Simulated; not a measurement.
**Screened interactions in CrF6 (R-3)**

How strongly is the local Coulomb interaction screened in CrF6 (R-3)?

Program: an electronic-structure code. Level of theory: non-magnetic LDA, then constrained RPA, plane waves, PAW. Results are calculated unless marked as measured.

**1. The starting structure**

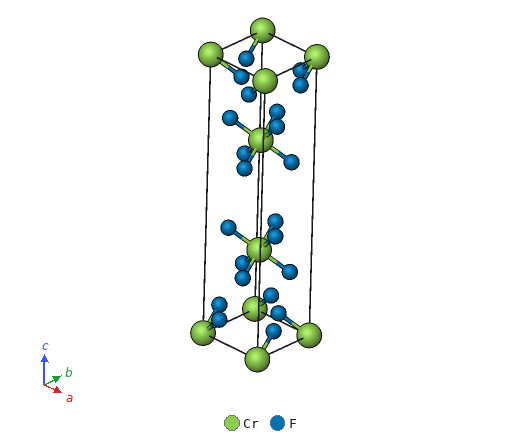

The starting structure, seen slightly off an axis (chromium green, fluorine blue). This picture shows the conventional cell, with its axes. Some periodic images of atoms are drawn too.

Coordinates:

```cif
data_structure
_symmetry_space_group_name_H-M 'P 1'
_symmetry_Int_Tables_number 1
_cell_length_a 5.1755
_cell_length_b 5.1755
_cell_length_c 5.1755
_cell_angle_alpha 55.316
_cell_angle_beta 55.316
_cell_angle_gamma 55.316
_cell_volume 87.35
loop_
_atom_site_label
_atom_site_type_symbol
_atom_site_fract_x
_atom_site_fract_y
_atom_site_fract_z
_atom_site_occupancy
Cr1 Cr 0.00000 0.00000 0.00000 1
F2 F 0.36860 0.08184 0.77900 1
F3 F 0.08184 0.77900 0.36860 1
F4 F 0.22100 0.63140 0.91816 1
F5 F 0.91816 0.22100 0.63140 1
F6 F 0.63140 0.91816 0.22100 1
F7 F 0.77900 0.36860 0.08184 1
```

The cell and positions are those that the Materials Project relaxed with its own functionals (PBE, PBE+U or r2SCAN), kept fixed. The program's search for lower electronic states was switched off, so nothing shows that the state found is the lowest. The default PAW set here is soft_2. Its files were made with PBE.

**2. LDA bands and orbital weights**

This step: DFT, LDA, plane waves, PAW.

Contents of input.yaml:

```yaml
crystal:
  lattice:
    - [-0.54342176, 2.55823634, -4.46604437]
    - [-4.46604437, 0.54342176, -2.55823634]
    - [-2.55823634, 4.46604437, -0.54342176]
  atoms:
    - { symbol: Cr, position: [0.0, 0.0, 0.0] }
    - { symbol: F, position: [0.36859872, 0.0818433, 0.77900413] }
    - { symbol: F, position: [0.0818433, 0.77900413, 0.36859872] }
    - { symbol: F, position: [0.22099587, 0.63140128, 0.9181567] }
    - { symbol: F, position: [0.9181567, 0.22099587, 0.63140128] }
    - { symbol: F, position: [0.63140128, 0.9181567, 0.22099587] }
    - { symbol: F, position: [0.77900413, 0.36859872, 0.0818433] }
kpoints:
  mp_grid: { grid: [6, 6, 6] }
  band_path:
    path:
      - [[0.0, 0.0, 0.0], [-0.5, -0.5, -0.5], [-0.5, -0.23385172, -0.76614828]]
      - [[-0.23385172, 0.23385172, -0.5], [0.0, 0.0, -0.5], [0.0, 0.0, 0.0], [0.0, 0.36692586, -0.36692586]]
      - [[-0.36692586, 0.0, -0.63307414], [-0.5, 0.0, -0.5], [0.0, 0.0, 0.0]]
    npoints: 10
hamiltonian:
  xc: lda
scf:
  occupations: { method: gaussian, width: 0.08 }
  n_extra_bands: 19
  max_iter: 150
  lower_state_search: "off"
output:
  eigenvalues: true
  fatbands: true
  write_density: true
  write_potential: true
  elf: true
  volumetric_format: npy
```

Run with:

```console
$ dft run input.yaml --threads 4 --pin off --max-ram 9216MiB --backend cpu --events-out ev --progress --plain --runs-dir out
```

Numbers of over 12 decimals in the logs are rounded to 6 here.

Log:

```text
scf.n_extra_bands = 19 over 28 filled bands (N_el = 56.0): the run solves 47 bands
Engine: dft, x86_64-unknown-linux-gnu
Pseudopotentials: kind: paw
Pseudopotential: Cr, paw, valence charge 14, recommended cutoff 420 eV (normal), Cr.paw
Pseudopotential: F, paw, valence charge 7, recommended cutoff 420 eV (normal), F.paw
Functional definition: SPW92
  exchange = slater_x
  correlation = pw_c
Crystal: 7 atoms, lattice volume = 87.355 Å³
Basis set: ecut = 420 eV, 1707 PW (Γ)
Bands: 47, of which v1, the nominal top of the filled ones, is band 28 counted from 1 (27 counted from 0)
Symmetry: 6 space group operations
Space group: R-3 (ITA 148), of the structure as read, at distance tolerance 4.4e-5 Å
k-points: 40 of 216
Non-local potential: Cr, projectors of the file, l = 0: 3, l = 1: 2, l = 2: 3, l = 3: 1
Non-local potential: F, projectors of the file, l = 0: 2, l = 1: 2, l = 2: 1
PAW form: soft (Blöchl's): semilocal exchange-correlation on the pseudo side does not see the compensation charge
PAW frozen core: Cr, regenerated for the run's functional, and the local potential with it (the file was generated under x = pbe(κ = 0.804, μ = 0.219515), c = pbe(β = 0.066725))
PAW frozen core: F, regenerated for the run's functional, and the local potential with it (the file was generated under x = pbe(κ = 0.804, μ = 0.219515), c = pbe(β = 0.066725))
PAW one-centre angular grid: Cr, 590 points (default); XC on 64 Gauss nodes
PAW one-centre angular grid: F, 110 points (default); XC on 64 Gauss nodes
Initial density: superposition of atomic densities (neutral atoms: chi_scale 0, normalization atom), corrected by the library's trained network
Initial wavefunctions: pseudopotential atomic-orbital guess
Functional: x = slater, c = lda
SCF iter   1: F=—  HF=-8082.789418 eV  |F-HF|=—  |Δ(HF+E_count)|=         —  Δρ=1.90e-2  dr2=2.06e-1  ethr=1.77e-3  ⟨swp⟩=5.5  Hψ=7923  notcnv=0  defer=221
preconditioner: auto → Resta (q_TF=auto, 2.533 Å⁻¹)  ε∞=2.8  [insulator: Δε(μ)=1.779 eV  Ē_g=20.697 eV  σ=0.080 eV  W_gap=1.00  n_scr=20 (ndim 8)  ℏωp=27.5 eV  f_vac=0.211  D(μ)=0.00/eV (n_scr^D=0)  ε∞_Penn≈2.8]
SCF iter   2: F=—  HF=-8082.747850 eV  |F-HF|=—  |Δ(HF+E_count)|=   4.16e-2  Δρ=1.58e-2  dr2=2.29e-1  ethr=3.68e-4  ⟨swp⟩=3.0  Hψ=3363  notcnv=0  defer=557
SCF iter   3: F=—  HF=-8082.746899 eV  |F-HF|=—  |Δ(HF+E_count)|=   9.52e-4  Δρ=1.53e-2  dr2=2.28e-1  ethr=3.68e-4  ⟨swp⟩=2.9  Hψ=2226  notcnv=0  defer=557
SCF iter   4: F=—  HF=-8082.725550 eV  |F-HF|=—  |Δ(HF+E_count)|=   2.13e-2  Δρ=2.85e-3  dr2=7.07e-3  ethr=3.68e-4  ⟨swp⟩=2.0  Hψ=1523  notcnv=0  defer=557
SCF iter   5: F=—  HF=-8082.724960 eV  |F-HF|=—  |Δ(HF+E_count)|=   5.90e-4  Δρ=9.82e-4  dr2=8.48e-4  ethr=1.26e-5  ⟨swp⟩=1.0  Hψ=2156  notcnv=0  defer=557
SCF iter   6: F=—  HF=-8082.724890 eV  |F-HF|=—  |Δ(HF+E_count)|=   7.01e-5  Δρ=1.25e-4  dr2=8.95e-6  ethr=1.51e-6  ⟨swp⟩=1.0  Hψ=1322  notcnv=0  defer=557
SCF iter   7: F=—  HF=-8082.724883 eV  |F-HF|=—  |Δ(HF+E_count)|=   6.74e-6  Δρ=5.07e-5  dr2=2.11e-6  ethr=1.60e-8  ⟨swp⟩=3.0  Hψ=2515  notcnv=0  defer=557
SCF iter   8: F=-8082.724883 eV  HF=-8082.724883 eV  |F-HF|=4.40e-8  |Δ(HF+E_count)|=   1.45e-7  Δρ=7.88e-6  dr2=6.33e-8  ethr=1.79e-10  ⟨swp⟩=8.3  Hψ=8467  notcnv=0
SCF 1 converged in 8 iterations: F = -8082.724883 eV  dr2 = 6.33e-8
  greatest PAW one-centre occupation: 1.001 electrons in one spin orbital (limit 2), on the Cr atom at site 0 (counted from 0), in its partial waves of l = 0
NSCF: frozen V_eff on 73 k-points
SCF converged after 8 iterations
Free energy (F): -8082.724883 eV
Harris-Foulkes:  -8082.724883 eV  (|F-HF|=4.40e-8)
Internal energy: -8082.724883 eV  (E = F + TS)
E sigma→0 (E₀):  -8082.724883 eV
Fermi energy:    0.141499 eV
--- Per-component energies (eV) ---
  E_band       = -757.107873
  E_kinetic    = 1554.425326
  E_local      = -6372.969909  (includes V_loc(G=0)·N_el)
  E_nonlocal   = 527.001921
  E_hartree    = 2466.068781
  E_xc         = -599.486464
  E_vxc        = -774.248617  (∫ρ·V_xc dr)
  E_paw        = -2253.613300  (= ΣΔE_a)
  E_vpaw       = -623.480822  (= ΣTr[D̂ρ^β])
  E_aug_tail   = 0.012339  (compensation charges beyond the density's cutoff)
  E_ewald      = -3405.208213
  E_core_change = 1.044635  (= ΣΔE_core)
  E_smearing   = -0.000000  (= −TS)
  E_closure    = 0.000000  (closes the sum)
  Σ components = -8082.724883   (vs F -8082.724883, Δ=0.00e0)
--- Band table (eV; the first three rows and the last of 40) ---
  k-point 0: bands = [... 24 lower, -1.0642, -1.0243, -0.9840, -0.9840, 1.0599, 1.2740, 1.2740, 4.5817, ... 15 higher]
  k-point 1: bands = [... 24 lower, -1.1520, -1.0696, -0.9518, -0.8693, 1.1251, 1.2441, 1.3161, 4.5491, ... 15 higher]
  k-point 2: bands = [... 24 lower, -1.1287, -0.9922, -0.9532, -0.8735, 1.1449, 1.2312, 1.4140, 4.4778, ... 15 higher]
  k-point 39: bands = [... 24 lower, -1.1269, -1.1269, -0.9315, -0.9315, 1.2305, 1.3602, 1.3602, 4.5089, ... 15 higher]
```

It took 2 s on 4 threads of AMD EPYC 9R45, shared host; peak memory 0.55 GiB; 7.3 s of CPU time.

Reading the cycles: dr2 is the Hartree energy of the density residual (eV), the measure of convergence; HF is the Harris–Foulkes estimate of the energy, which meets the free energy F at convergence.

Numbers from this step:

* filled bands: 28
* gap: 1.842 eV
* valence top at: F
* conduction bottom at: Γ
* least direct gap: 1.899 eV

The gap is indirect, with the least direct gap 0.06 eV higher.

Electronic bands along the path, in eV, zero at the Fermi level:

```csv
point,band 25,band 26,band 27,band 28,band 29,band 30,band 31,band 32
Γ,-1.21,-1.17,-1.13,-1.13,0.92,1.13,1.13,4.44
T,-1.27,-1.27,-1.07,-1.07,1.09,1.22,1.22,4.37
H2,-1.63,-1.08,-1.05,-0.95,1.11,1.16,1.29,4.28
jump to H0,-1.63,-1.08,-1.05,-0.95,1.11,1.16,1.29,4.28
L,-1.28,-1.17,-1.07,-1.00,0.96,1.11,1.33,4.30
Γ,-1.21,-1.17,-1.13,-1.13,0.92,1.13,1.13,4.44
S0,-1.41,-1.13,-1.04,-0.92,1.07,1.16,1.29,4.27
jump to S2,-1.41,-1.13,-1.04,-0.92,1.07,1.16,1.29,4.27
F,-1.35,-1.21,-1.07,-0.92,0.98,1.17,1.36,4.24
Γ,-1.21,-1.17,-1.13,-1.13,0.92,1.13,1.13,4.44
```

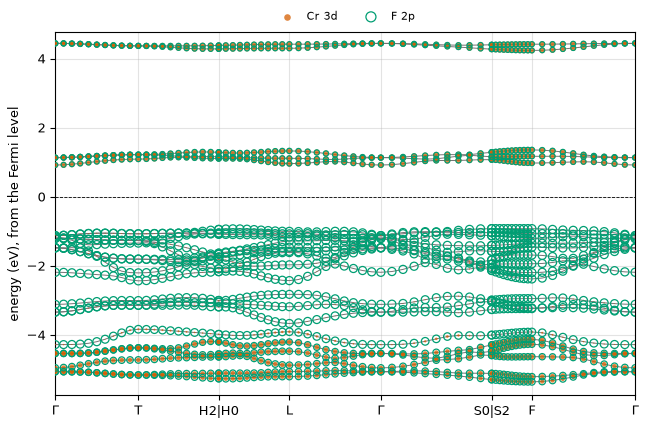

Electronic bands along the path; dots are coloured as in the legend, and their area grows with the weight.

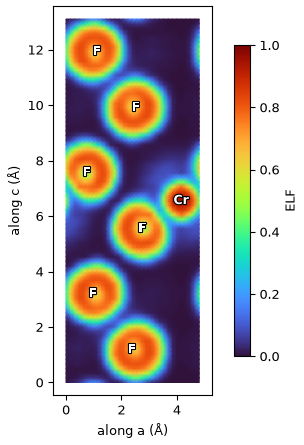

ELF in the ac plane of the conventional cell at fractional y = 0.000, with atoms of Cr and F within 0.2 Å of it. It is the smooth field of the valence electrons, not physical close to the nuclei. The map starts off the cell's origin, so that atoms lie inside it.

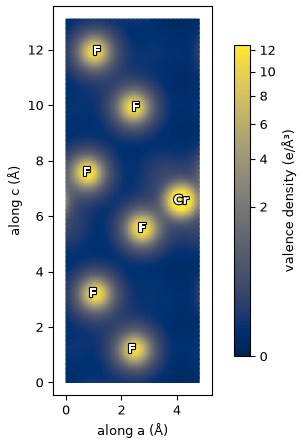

Valence density in the ac plane of the conventional cell at fractional y = 0.000, with atoms of Cr and F within 0.2 Å of it. It is the smooth field of the valence electrons, not physical close to the nuclei. The map starts off the cell's origin, so that atoms lie inside it. The colour scale is stretched toward low values.

**3. Constrained RPA: Cr t2g, bands c1 to c3, 4×4×4 mesh, medium accuracy**

Constrained RPA screens the interaction with every transition except those inside the target bands, which a later many-body model would treat itself.

This step: constrained RPA on LDA, plane waves, PAW.

input.yaml, the sections that differ from step 2:

```yaml
kpoints:
  mp_grid: { grid: [6, 6, 6] }
output:
  crpa:
    kmesh: [4, 4, 4]
    target_bands: [c1, c3]
    projections: [{ species: Cr, l: d, shell: 3, orbitals: [dxz, dyz, dxy] }]
  local_orbitals:
    kmesh: [8, 8, 8]
    orbitals: [{ species: Cr, l: d, shell: 3, orbitals: [dxz, dyz, dxy] }]
    window: { bands: [c1, c3] }
    seedname: lo
# crystal, hamiltonian, scf: as in step 2
```

Log:

```text
[...]
Crystal: 7 atoms, lattice volume = 87.355 Å³
Basis set: ecut = 420 eV, 1707 PW (Γ)
Bands: 47, of which v1, the nominal top of the filled ones, is band 28 counted from 1 (27 counted from 0)
Symmetry: 6 space group operations
[...]
k-points: 40 of 216
[...]
SCF iter   1: F=—  HF=-8082.789416 eV  |F-HF|=—  |Δ(HF+E_count)|=         —  Δρ=1.90e-2  dr2=2.06e-1  ethr=1.77e-3  ⟨swp⟩=5.5  Hψ=7923  notcnv=0  defer=221
[...]
SCF iter   8: F=-8082.724883 eV  HF=-8082.724883 eV  |F-HF|=4.38e-8  |Δ(HF+E_count)|=   1.45e-7  Δρ=7.87e-6  dr2=6.30e-8  ethr=1.79e-10  ⟨swp⟩=8.2  Hψ=8459  notcnv=0
SCF 1 converged in 8 iterations: F = -8082.724883 eV  dr2 = 6.30e-8
[...]
NSCF: frozen V_eff on 92 k-points
[...]
cRPA screening: q 1/64
cRPA screening: q 2/64
cRPA screening: q 8/64 (q-point 3)
cRPA screening: q 11/64 (q-point 6)
cRPA screening: q 17/64 (q-point 7)
cRPA screening: q 23/64 (q-point 8)
cRPA screening: q 29/64 (q-point 10)
cRPA screening: q 35/64 (q-point 11)
cRPA screening: q 38/64 (q-point 22)
cRPA screening: q 40/64 (q-point 23)
cRPA screening: q 46/64 (q-point 24)
cRPA screening: q 52/64 (q-point 27)
cRPA screening: q 58/64 (q-point 28)
cRPA screening: q 64/64 (q-point 43)
SCF converged after 8 iterations
Free energy (F): -8082.724883 eV
[...]
Internal energy: -8082.724883 eV  (E = F + TS)
E sigma→0 (E₀):  -8082.724883 eV
Fermi energy:    0.141499 eV
[...]
--- Band table (eV; the first three rows and the last of 40) ---
  k-point 0: bands = [... 24 lower, -1.0642, -1.0243, -0.9840, -0.9840, 1.0599, 1.2740, 1.2740, 4.5817, ... 15 higher]
  k-point 1: bands = [... 24 lower, -1.1520, -1.0696, -0.9518, -0.8693, 1.1251, 1.2441, 1.3161, 4.5491, ... 15 higher]
  k-point 2: bands = [... 24 lower, -1.1287, -0.9922, -0.9532, -0.8735, 1.1449, 1.2312, 1.4140, 4.4778, ... 15 higher]
  k-point 39: bands = [... 24 lower, -1.1269, -1.1269, -0.9315, -0.9315, 1.2305, 1.3602, 1.3602, 4.5089, ... 15 higher]
--- cRPA (band scheme, projected local orbitals): target bands 29..31 (1-based), 3 Wannier function(s), 4×4×4 mesh, 62 bands' worth read of 67 solved, ecut_chi 136.0 eV, v(q+G=0) probe_charge, pair densities all_electron ---
  χ-basis size per q: N_G = 310..323
  window electrons = 0.0000, filled by tetrahedron_uncorrected; constrained ε̄⁻¹(q = 0, 0) head = 0.310591; min gauge Gram eig = 0.5430
  Kanamori averages over each shell's own Wannier functions (sites counted from 0, functions from 1):
    Site 0, 3D, 3 of 5 d orbitals (Wannier functions 1, 2, 3; wannier90's mr 2, 3, 5):
      screened: U = 4.4092 eV, U' = 3.6052 eV, J = 0.3273 eV
      screened, to within: U = 1.4e-2 eV, U' = 1.4e-2 eV, J = 4.7e-4 eV
      bare: V = 15.7946 eV, V' = 14.5203 eV, J = 0.4791 eV
  Hermiticity witness max|P − P†| over intra, direct and exchange elements: 1.07e-14 eV (screened), 2.36e-24 eV (bare)
  Reality witness max|Im| over intra, direct and exchange elements: 2.22e-11 eV (screened), 2.94e-19 eV (bare)
```

It took 48 s on 4 threads; peak memory 0.76 GiB.

This step gave:

```
U                                                 : 4.409 eV
U prime (inter-orbital)                           : 3.605 eV
J                                                 : 0.3273 eV
bare V                                            : 15.79 eV
bare J                                            : 0.4791 eV
stated bound on U                                 : 0.01362 eV
U over bare V                                     : 0.2792
electrons in the window                           : 0
head of the constrained inverse dielectric matrix : 0.3106
least eigenvalue of the projection's overlap      : 0.5430
target functions                                  : 3
bands in the sums                                 : 62
r.m.s. miss of the model bands                    : 8.30e-5 eV
width of the target bands                         : 0.4371 eV
weight of the projected orbitals in the window    : 0.5614
```

On the Cr t2g shell, screening brings the on-site interaction from 15.8 eV down to U = 4.41 eV.

Kanamori averages over each shell's functions. Crpa shells, by row:

```csv
site,element,shell,orbitals,U (eV),U' (eV),J (eV),bare V (eV),bare V' (eV),bare J (eV),bound on U (eV)
1,Cr,3D,3,4.409,3.605,0.3273,15.79,14.52,0.4791,0.01362
```

Density-density elements U_iijj, eV. U matrix, by row:

```csv
orbital,Cr1 dxz,Cr1 dyz,Cr1 dxy
Cr1 dxz,4.409,3.605,3.605
Cr1 dyz,3.605,4.409,3.605
Cr1 dxy,3.605,3.605,4.409
```

Exchange elements U_ijji, eV. J matrix, by row:

```csv
orbital,Cr1 dxz,Cr1 dyz,Cr1 dxy
Cr1 dxz,-,0.327,0.327
Cr1 dyz,0.327,-,0.327
Cr1 dxy,0.327,0.327,-
```

Projected local orbitals of the target window. Electronic bands along the path, in eV, zero at the Fermi level; # counts the bands kept:

```csv
point,#1,#2,#3
Γ,0.92,1.13,1.13
T,1.09,1.22,1.22
H2,1.11,1.16,1.29
jump to H0,1.11,1.16,1.29
L,0.96,1.11,1.33
Γ,0.92,1.13,1.13
S0,1.07,1.16,1.29
jump to S2,1.07,1.16,1.29
F,0.98,1.17,1.36
Γ,0.92,1.13,1.13
```

The same for Kohn-Sham, solved directly:

```csv
point,#1,#2,#3
Γ,0.92,1.13,1.13
T,1.09,1.22,1.22
H2,1.11,1.16,1.29
H0,1.11,1.16,1.29
L,0.96,1.11,1.33
Γ,0.92,1.13,1.13
S0,1.07,1.16,1.29
S2,1.07,1.16,1.29
F,0.98,1.17,1.36
Γ,0.92,1.13,1.13
```

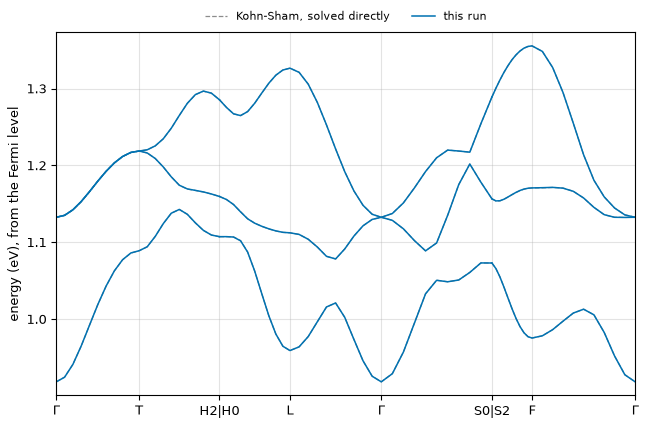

Electronic bands along the path; dashed: Kohn-Sham, solved directly.

Onsite levels, by row:

```csv
orbital,level less Fermi level (eV)
Cr1 dxz,1.154
Cr1 dyz,1.154
Cr1 dxy,1.154
```

Largest distinct elements between sites. Hoppings, by row:

```csv
from,to,cell,distance (Å),t (eV)
Cr1 dxz,Cr1 dyz,1 0 -1,4.805,0.0379
Cr1 dyz,Cr1 dyz,1 0 0,5.175,-0.0373
Cr1 dxy,Cr1 dxz,0 1 0,5.175,0.0127
Cr1 dyz,Cr1 dyz,0 1 -1,4.805,-0.0077
Cr1 dyz,Cr1 dyz,0 0 -1,5.175,0.0066
Cr1 dxz,Cr1 dxy,0 1 -1,4.805,-0.0065
Cr1 dyz,Cr1 dxy,0 -1 0,5.175,0.0049
Cr1 dyz,Cr1 dyz,-1 0 1,4.805,-0.0047
Cr1 dyz,Cr1 dyz,2 0 0,10.35,-0.0023
Cr1 dxy,Cr1 dxz,0 0 1,5.175,0.0017
Cr1 dyz,Cr1 dyz,-1 -1 2,8.322,-0.0017
Cr1 dyz,Cr1 dyz,0 -2 2,9.61,-0.0014
```

(Continued in part 2 of 3.)

[Paths, hosts, dates, memory and timing lines, banners, echoed tables and standing remarks are left out of the program output.]

[Logs are printed without paths, hosts, clocks, repeated set-up lines and the standing remarks that a program may print on its own settings, such as how far it seeks lower states.]

[Runs of the session that timed out or met a known fault of the program may be left out.]

[Hosts, paths, dates, database ids (printed as entryN), source tags and the programs' standing remarks are cut or masked in the printed files.]
